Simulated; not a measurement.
# Run report: EuI2, geometry relaxation (part 1 of 2)

System: EuI2 (12 atoms in the cell).
Method: DFT PBEsol+U, scalar-relativistic, plane waves, PAW, Ueff = 6 eV on Eu f, spin-polarised.

The structure was built on a prototype by a generator; it need not be a known phase. Figures and captions count atoms from 1; the log counts them from 0 in places.

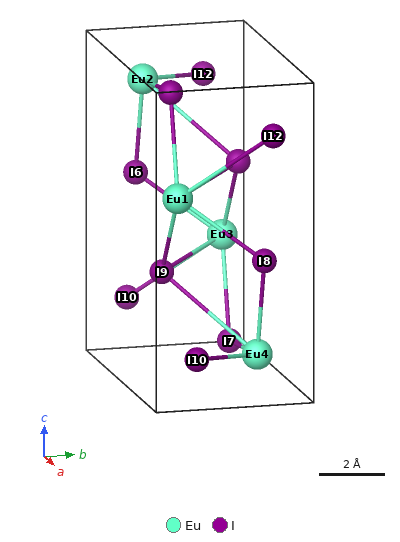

Fig. 1: The starting structure (ball-and-stick view of the cell of the calculation, seen slightly off an axis; atoms are numbered from 1 in the order of the input). An atom can appear more than once, as a periodic image.

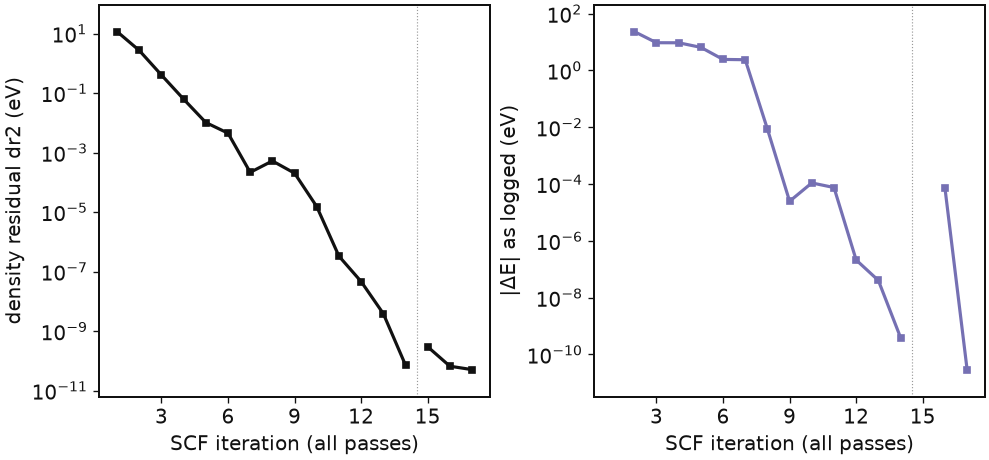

Fig. 2: Convergence of the self-consistent field: density residual dr2 and size of the energy change against the SCF iteration. The dotted lines part the SCF passes of the relaxation: geometry steps, rejected trials and re-solves on a re-selected basis. The passes take 14 and 3 iterations.

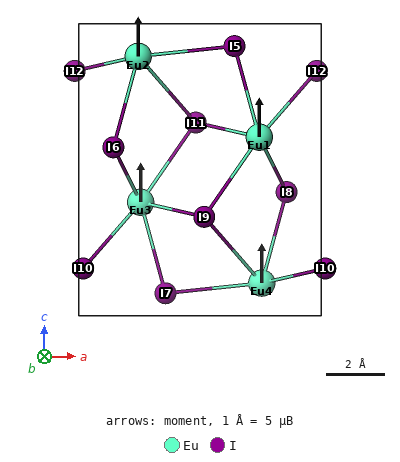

Fig. 3: Magnetic moments of the sites as black arrows (ball-and-stick view of the cell of the calculation, along the b axis; atoms are numbered from 1 in the order of the input); small moments hardly show. The run is collinear, so the axis drawn is arbitrary. Site moments: all 4 Eu atoms (6.94 μB). They are counted near the atoms and needn't add up to the moment of the cell.

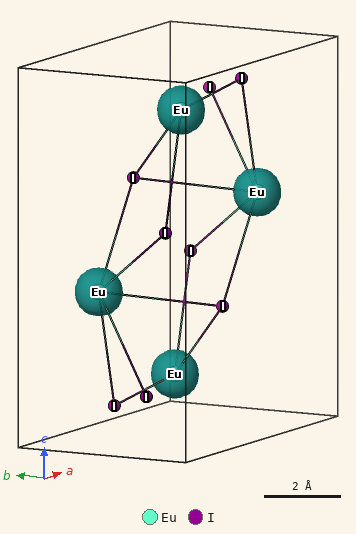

Fig. 4: Isosurface of the magnetisation density (up minus down) at +1.5 e/Å³ (teal), seen at an oblique angle. Sticks mark near contacts. The outline is the cell set on symmetry axes. The cell of the calculation (12 atoms) carries 28.0 μB net. The fields are those of the smooth PAW valence density.

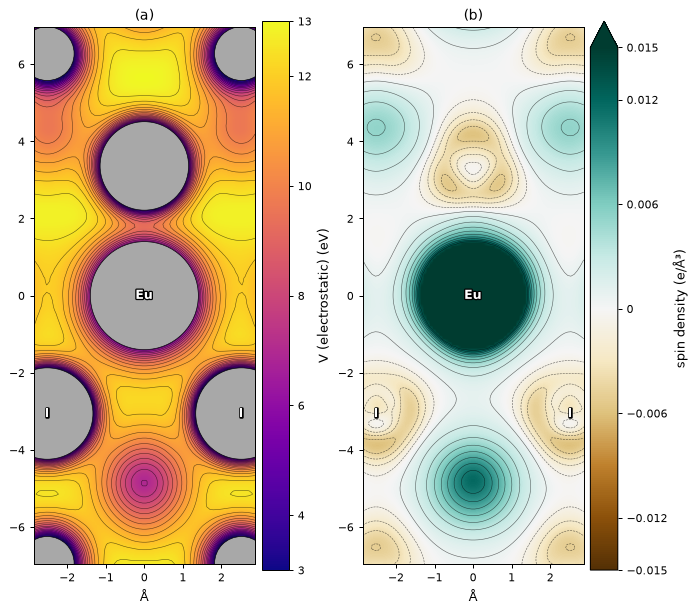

Fig. 5: (a) electrostatic potential energy of an electron; (b) spin density on the (101) plane of the conventional cell. Grey discs, where drawn, cover atomic cores. Atoms in the plane: Eu and I. The cell of the calculation (12 atoms) carries 28.0 μB net. Outside the cores the potential energy rises away from the atoms and is highest about 2.4 Å from the nearest atoms; outside the discs it spans about 9 eV, and its zero is arbitrary.

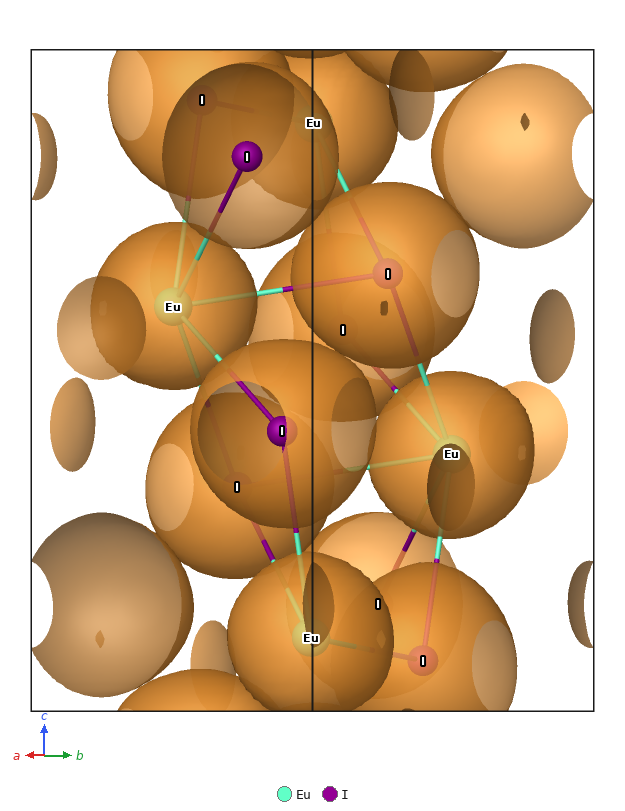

Fig. 6: Isosurface of the valence electron density at 0.2 e/Å³ (orange), seen along [110]. Sticks mark near contacts. The outline is the cell set on symmetry axes. At this value the density breaks into separate islands; it holds about 90 % of the electrons treated as valence (semicore included). It is pinched off along the Eu–I (3.29 Å) and Eu–I (3.37 Å) contacts. On the grid the lowest density along these lines, outside the cores, is 0.15 e/Å³ (Eu–I, 3.29 Å) and 0.13 e/Å³ (Eu–I, 3.37 Å).

The input and output of the run follow.

The input:
```yaml
crystal:
  lattice:
    - [8.4392898355, 0.0, 0.0]
    - [0.0, 5.0345124889, 0.0]
    - [0.0, 0.0, 10.1719293536]
  atoms:
    - { symbol: Eu, position: [0.7448854412, 0.25, 0.6115007554], spin: 7.63 }
    - { symbol: Eu, position: [0.2448854412, 0.25, 0.8884992446], spin: 7.63 }
    - { symbol: Eu, position: [0.2551145588, 0.75, 0.3884992446], spin: 7.63 }
    - { symbol: Eu, position: [0.7551145588, 0.75, 0.1115007554], spin: 7.63 }
    - { symbol: I, position: [0.6424677988, 0.25, 0.9233965157] }
    - { symbol: I, position: [0.1424677988, 0.25, 0.5766034843] }
    - { symbol: I, position: [0.3575322012, 0.75, 0.0766034843] }
    - { symbol: I, position: [0.8575322012, 0.75, 0.4233965157] }
    - { symbol: I, position: [0.5174891113, 0.25, 0.338469308] }
    - { symbol: I, position: [0.0174891113, 0.25, 0.161530692] }
    - { symbol: I, position: [0.4825108887, 0.75, 0.661530692] }
    - { symbol: I, position: [0.9825108887, 0.75, 0.838469308] }
basis:
  ecutwfc: 420
kpoints:
  mp_grid: { grid: [4, 4, 2] }
hamiltonian:
  xc: pbesol
  hubbard: { sites: [{ species: Eu, l: f, u_eff: 6.0 }] }
scf:
  occupations: { method: gaussian, width: 0.02 }
  lower_state_search: "off"
output:
  forces: true
  stress: true
  eigenvalues: true
  populations: true
  hubbard: { sites: [{ species: Eu, l: f }] }
  write_density: true
  write_potential: true
  elf: true
  volumetric_format: npy
magnetization:
  spin_polarized: true
relax:
  adjacent_minimum: "off"
  f_tol: 0.005
  max_steps: 80
  cell: { stress_tol: 0.05 }
```

Command:
```bash
dft run input.yaml --threads 8 --pin off --max-ram 14336MiB --backend cpu --events-out ev --progress --plain --runs-dir out
```

Log:
```
Eu: projections on atomic orbitals take those of the free atom [Kr 4d10] 4f7 5s2 5p6 5d0 6s2, of charge +0.00 (hamiltonian.pseudopotentials.projection_atoms); the dataset's partial waves leave at most 1.0e-3 of an orbital's norm unspanned inside its sphere
I: projections on atomic orbitals take those of the free atom [Kr] 4d10 5s2 5p5, of charge +0.00 (hamiltonian.pseudopotentials.projection_atoms); the dataset's partial waves leave at most 9.4e-6 of an orbital's norm unspanned inside its sphere
Engine: dft, aarch64-unknown-linux-gnu
Pseudopotentials: kind: paw
Pseudopotential: Eu, paw, valence charge 17, recommended cutoff 420 eV (normal), Eu.paw
Pseudopotential: I, paw, valence charge 17, recommended cutoff 420 eV (normal), I.paw
Functional definition: PBEsol
  exchange = pbesol_x
  correlation = pbesol_c
Crystal: 12 atoms, lattice volume = 432.182 Å³
Basis set: ecut = 420 eV, 8433 PW (Γ), exchange–correlation on 120×72×144 points (8 copies of the dense FFT grid, shifted against one another)
Bands: 141, of which v1, the nominal top of the filled ones, is band 102 counted from 1 (101 counted from 0)
Symmetry: 8 space group operations
Space group: Pnma (ITA 62), of the structure as read, at distance tolerance 7.6e-5 Å
Magnetic group: BNS 62.441 (UNI 539), of the structure as read, at distance tolerance 7.6e-5 Å
k-points: 18 of 32
Non-local potential: Eu, projectors of the file, l = 0: 3, l = 1: 2, l = 2: 2, l = 3: 3
Non-local potential: I, projectors of the file, l = 0: 2, l = 1: 2, l = 2: 2, l = 3: 2
PAW form: soft (Blöchl's): semilocal exchange-correlation on the pseudo side does not see the compensation charge
PAW frozen core: Eu, regenerated for the run's functional, and the local potential with it (the file was generated under x = pbe(κ = 0.804, μ = 0.2195149727645171), c = pbe(β = 0.06672455060314922))
PAW frozen core: I, regenerated for the run's functional, and the local potential with it (the file was generated under x = pbe(κ = 0.804, μ = 0.2195149727645171), c = pbe(β = 0.06672455060314922))
PAW one-centre angular grid: Eu, 590 points (default); XC on 64 Gauss nodes
PAW one-centre angular grid: I, 590 points (default); XC on 64 Gauss nodes
Initial density: superposition of atomic densities (chi_scale 0.1, normalization cell)
Starting moments: Σ|m| = 30.52 μB on 4 of 12 sites
Initial wavefunctions: pseudopotential atomic-orbital guess
Functional: x = pbesol(κ = 0.804, μ = 0.12345679012345678), c = pbesol(β = 0.046)
SCF iter   1: F=—  HF=-94127.796018 eV  |F-HF|=—  |Δ(HF+E_count)|=         —  Δρ=1.89e-1 (↑1.89e-1 ↓1.39e-1)  dr2=1.16e1  dr2_m=1.06e2  M=28.000 μB ∫|m|=29.888 μB  β_m=1.00  ethr=3.10e-3  ⟨swp⟩=6.4  Hψ=19413  notcnv=0  defer=3
preconditioner: auto → Resta (q_TF=auto, 2.407 Å⁻¹)  ε∞=4.0  [insulator: Δε(μ)=2.137 eV  Ē_g=10.499 eV  σ=0.020 eV  W_gap=1.00  n_scr=102 (ndim 8)  ℏωp=18.2 eV  f_vac=0.000  D(μ)=0.00/eV (n_scr^D=0)  ε∞_Penn≈4.0]
spin=Collinear: Resta preconditioning applied to the charge; magnetization (m = ρ↑ − ρ↓) channel mixes plain (no charge-response kernel on spin).
SCF iter   2: F=—  HF=-94104.569592 eV  |F-HF|=—  |Δ(HF+E_count)|=    2.32e1  Δρ=3.53e-2 (↑3.53e-2 ↓1.35e-2)  dr2=2.69e0  dr2_m=2.16e0  M=28.000 μB ∫|m|=29.016 μB  β_m=1.00  ethr=3.10e-3  ⟨swp⟩=4.4  Hψ=10534  notcnv=0  defer=730
SCF iter   3: F=—  HF=-94113.972508 eV  |F-HF|=—  |Δ(HF+E_count)|=    9.40e0  Δρ=7.38e-3 (↑7.38e-3 ↓3.08e-3)  dr2=4.02e-1  dr2_m=3.58e-2  M=28.000 μB ∫|m|=28.740 μB  β_m=1.00  ethr=1.32e-3  ⟨swp⟩=4.8  Hψ=12277  notcnv=0  defer=724
SCF iter   4: F=—  HF=-94123.341702 eV  |F-HF|=—  |Δ(HF+E_count)|=    9.37e0  Δρ=5.00e-3 (↑5.00e-3 ↓1.53e-3)  dr2=6.21e-2  dr2_m=3.47e-2  M=28.000 μB ∫|m|=28.656 μB  β_m=0.30  ethr=1.97e-4  ⟨swp⟩=5.1  Hψ=9861  notcnv=0  defer=724
SCF iter   5: F=—  HF=-94129.803163 eV  |F-HF|=—  |Δ(HF+E_count)|=    6.46e0  Δρ=3.37e-3 (↑1.80e-3 ↓3.37e-3)  dr2=1.02e-2  dr2_m=2.47e-2  M=28.000 μB ∫|m|=28.644 μB  β_m=0.30  ethr=3.04e-5  ⟨swp⟩=3.8  Hψ=9294  notcnv=0  defer=723
Mixer restart at iter 5: flushing history
spin-set hold released at iteration 5 (site moments contracting): the magnetisation degrees of freedom join the quasi-Newton model from the next iteration; the mixer history was flushed
SCF iter   6: F=—  HF=-94132.229730 eV  |F-HF|=—  |Δ(HF+E_count)|=    2.43e0  Δρ=3.45e-3 (↑2.44e-3 ↓3.45e-3)  dr2=4.47e-3  dr2_m=3.33e-2  M=28.000 μB ∫|m|=28.626 μB  β_m=0.62  ethr=4.98e-6  ⟨swp⟩=3.1  Hψ=9556  notcnv=0  defer=723
SCF iter   7: F=—  HF=-94134.597211 eV  |F-HF|=—  |Δ(HF+E_count)|=    2.37e0  Δρ=1.24e-3 (↑1.24e-3 ↓1.13e-3)  dr2=2.16e-4  dr2_m=5.56e-3  M=28.000 μB ∫|m|=28.604 μB  β_m=0.74  ethr=2.19e-6  ⟨swp⟩=4.1  Hψ=11744  notcnv=0  defer=722
SCF iter   8: F=—  HF=-94134.605816 eV  |F-HF|=—  |Δ(HF+E_count)|=   8.60e-3  Δρ=5.99e-4 (↑5.99e-4 ↓2.41e-4)  dr2=5.22e-4  dr2_m=6.82e-4  M=28.000 μB ∫|m|=28.607 μB  β_m=0.76  ethr=1.06e-7  ⟨swp⟩=3.4  Hψ=8615  notcnv=0  defer=716
SCF iter   9: F=—  HF=-94134.605840 eV  |F-HF|=—  |Δ(HF+E_count)|=   2.46e-5  Δρ=1.67e-4 (↑1.67e-4 ↓9.39e-5)  dr2=2.02e-4  dr2_m=1.18e-5  M=28.000 μB ∫|m|=28.612 μB  β_m=0.60  ethr=1.06e-7  ⟨swp⟩=2.4  Hψ=7245  notcnv=0  defer=716
SCF iter  10: F=—  HF=-94134.605731 eV  |F-HF|=—  |Δ(HF+E_count)|=   1.09e-4  Δρ=3.52e-5 (↑3.52e-5 ↓3.40e-5)  dr2=1.52e-5  dr2_m=5.55e-7  M=28.000 μB ∫|m|=28.611 μB  β_m=0.80  ethr=9.92e-8  ⟨swp⟩=2.0  Hψ=6873  notcnv=0  defer=716
SCF iter  11: F=—  HF=-94134.605806 eV  |F-HF|=—  |Δ(HF+E_count)|=   7.50e-5  Δρ=3.63e-6 (↑3.05e-6 ↓3.63e-6)  dr2=3.29e-7  dr2_m=4.67e-9  M=28.000 μB ∫|m|=28.611 μB  β_m=0.88  ethr=7.46e-9  ⟨swp⟩=2.1  Hψ=6902  notcnv=0  defer=716
iter 12 did not close the SCF: its close was put off until two iterations running show no level that it waits for move by more than its bar (scf_convergence_deferred on its scf_iter line)
SCF iter  12: F=-94134.605806 eV  HF=-94134.605806 eV  |F-HF|=3.10e-8  |Δ(HF+E_count)|=   2.11e-7  Δρ=1.36e-6 (↑1.32e-6 ↓1.36e-6)  dr2=4.61e-8  dr2_m=1.18e-9  M=28.000 μB ∫|m|=28.611 μB  β_m=0.94  ethr=4.90e-11  ⟨swp⟩=25.1  Hψ=50925  notcnv=0
iter 13 did not close the SCF: its close was put off until two iterations running show no level that it waits for move by more than its bar (scf_convergence_deferred on its scf_iter line)
SCF iter  13: F=-94134.605806 eV  HF=-94134.605806 eV  |F-HF|=2.26e-9  |Δ(HF+E_count)|=   4.02e-8  Δρ=5.77e-7 (↑5.77e-7 ↓4.15e-7)  dr2=3.85e-9  dr2_m=1.77e-10  M=28.000 μB ∫|m|=28.611 μB  β_m=0.82  ethr=2.26e-11  ⟨swp⟩=6.8  Hψ=30126  notcnv=0
SCF iter  14: F=-94134.605806 eV  HF=-94134.605806 eV  |F-HF|=7.28e-11  |Δ(HF+E_count)|=  3.93e-10  Δρ=8.84e-8 (↑8.84e-8 ↓6.77e-8)  dr2=7.18e-11  dr2_m=1.15e-11  M=28.000 μB ∫|m|=28.611 μB  ethr=1.89e-12  ⟨swp⟩=6.0  Hψ=27946  notcnv=0
SCF 1 converged in 14 iterations: F = -94134.605806 eV  dr2 = 7.18e-11
  greatest PAW one-centre occupation: 1.000 electrons in one spin orbital (limit 2), on the Eu atom at site 3 (counted from 0), in its partial waves of l = 0
relax step   1: F+E_penalty+E_count = -94134.60580648 eV  Δ(F+E_penalty+E_count) = +0.000e0 eV  max|allowed force component| = 2.022e-3 eV/Å  Δτ_max = 0.0000 Å  P = -0.031 GPa  Ω = 432.182 Å³  (14 SCF iters, accepted)
Initial density: handed on by an earlier stage of this run
Starting moments: Σ|m| = 30.52 μB on 4 of 12 sites; this step starts from the density that it was given
Initial wavefunctions: pseudopotential atomic-orbital guess (no wavefunctions were taken with the density)
iter 1 solved again at ethr=1.29e-7 eV; its pass at ethr=3.10e-3 eV (dr2=2.63e-4 eV) is discarded
SCF iter   1: F=—  HF=-94134.605733 eV  |F-HF|=—  |Δ(HF+E_count)|=         —  Δρ=2.23e-7 (↑2.23e-7 ↓1.76e-7)  dr2=2.97e-10  dr2_m=7.08e-11  M=28.000 μB ∫|m|=28.612 μB  β_m=0.30  ethr=1.29e-7  ⟨swp⟩=5.4  Hψ=42293  notcnv=0
eigensolver tolerance schedule: the retry pair's looser diagonalisation over-reported the residual by 884181.32 of it (diagonalisation noise at an unbounded share of the residual, at the tolerance the schedule requests for it); recorded, not acted on — ethr = c·dr2/N_el stays at c = 1.0e-1
preconditioner: auto → Resta (q_TF=auto, 2.407 Å⁻¹)  ε∞=3.4  [insulator: Δε(μ)=2.762 eV  Ē_g=12.527 eV  σ=0.020 eV  W_gap=1.00  n_scr=102 (ndim 8)  ℏωp=19.2 eV  f_vac=0.017  D(μ)=0.00/eV (n_scr^D=0)  ε∞_Penn≈3.4]
spin=Collinear: Resta preconditioning applied to the charge; magnetization (m = ρ↑ − ρ↓) channel mixes plain (no charge-response kernel on spin).
SCF iter   2: F=—  HF=-94134.605806 eV  |F-HF|=—  |Δ(HF+E_count)|=   7.35e-5  Δρ=8.39e-8 (↑7.86e-8 ↓8.39e-8)  dr2=6.60e-11  dr2_m=9.84e-12  M=28.000 μB ∫|m|=28.611 μB  β_m=0.26  ethr=1.00e-12  ⟨swp⟩=10.8  Hψ=42604  notcnv=0
SCF iter   3: F=-94134.605806 eV  HF=-94134.605806 eV  |F-HF|=2.91e-11  |Δ(HF+E_count)|=  2.91e-11  Δρ=7.74e-8 (↑7.74e-8 ↓6.98e-8)  dr2=5.07e-11  dr2_m=8.21e-12  M=28.000 μB ∫|m|=28.611 μB  ethr=1.00e-12  ⟨swp⟩=5.3  Hψ=18236  notcnv=0
SCF 2 converged in 3 iterations: F = -94134.605806 eV  dr2 = 5.07e-11
relax step   2: F+E_penalty+E_count = -94134.60580648 eV  Δ(F+E_penalty+E_count) = +1.455e-11 eV  max|allowed force component| = 2.022e-3 eV/Å  Δτ_max = 0.0000 Å  P = -0.031 GPa  Ω = 432.182 Å³  stress off target by 3.67e-2 GPa  SCF on the basis re-selected at this cell (its energy is not comparable with the rows above)  (3 SCF iters)
basis re-selected at this cell: Δ(F+E_penalty+E_count) = +1.455e-11 eV, ΔP = -0.000 GPa vs the last step (what re-selecting the basis moved, of the pressure what is left beyond the Pulay correction that the steps carried, after the strain that the cell walked since its last selection, with what the two solves' SCF thresholds leave and, on support functions, any second-order correction that the steps lacked; it is no measure of the basis error at this ecutwfc). This SCF's stress stands 3.67e-2 GPa from its target on what of the cell is left free (relax.cell.stress_tol is 5.00e-2 GPa) and its largest allowed force component is 2.02e-3 eV/Å (relax.f_tol is 5.00e-3 eV/Å): within both
SCF converged after 3 iterations
Magnetization: 28.0000 μB (116.0000 up, 88.0000 down)
Absolute magnetization: 28.6129 μB (∫|ρ↑−ρ↓|, with the PAW one-centre terms)
Spin contamination: 0.0356 ħ² per cell (⟨S²⟩ above its minimum at these occupations)
Per-site moments (μB) at R_I (Å): [(6.940804694597567, 1.356387838861581), (6.940804694597565, 1.3563878388615818), (6.940804694597565, 1.356387838861582), (6.940804694597562, 1.3563878388615822), (-0.0341315235964822, 1.356387838861581), (-0.03413152359648043, 1.3563878388615818), (-0.03413152359647941, 1.356387838861582), (-0.03413152359647891, 1.3563878388615822), (-0.030892416534923205, 1.3925134311956087), (-0.030892416534923958, 1.3925134311956087), (-0.03089241653492305, 1.3925134311956078), (-0.030892416534923278, 1.3925134311956084)]
Free energy (F): -94134.605806 eV
Harris-Foulkes:  -94134.605806 eV  (|F-HF|=2.91e-11)
Internal energy: -94134.605806 eV  (E = F + TS)
E sigma→0 (E₀):  -94134.605806 eV
Fermi energy:    8.810022 eV
```

Run time: the PBEsol+U cell relaxation behind this (12 atoms in its input) took 91 s on 8 threads of Arm Neoverse V1, with a peak memory of 3.6 GiB. The host was shared, and the program was a development build.
